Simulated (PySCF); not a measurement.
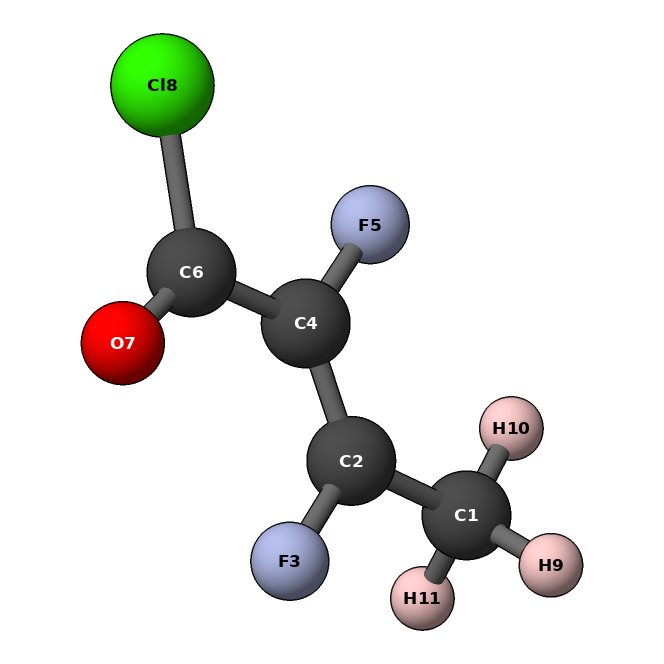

The questions are on isotropic NMR shieldings of the H atoms. Computed geometry: GFN2-xTB optimisation. No frequency run is at hand to confirm it as a minimum. Level of theory: GIAO PBE0/pcSseg-1 NMR shielding, non-relativistic, gas phase (PySCF 2.14.0).

Give the isotropic NMR shieldings of the H atoms atom by atom.

| atom | σ (ppm) |
| --- | --- |
| H9 | 29.42 |
| H10 | 29.05 |
| H11 | 29.43 |

Cost: the PBE0/pcSseg-1 NMR shielding run behind this (11 atoms in its input) took 50 s (wall time) on one thread (processor not recorded).
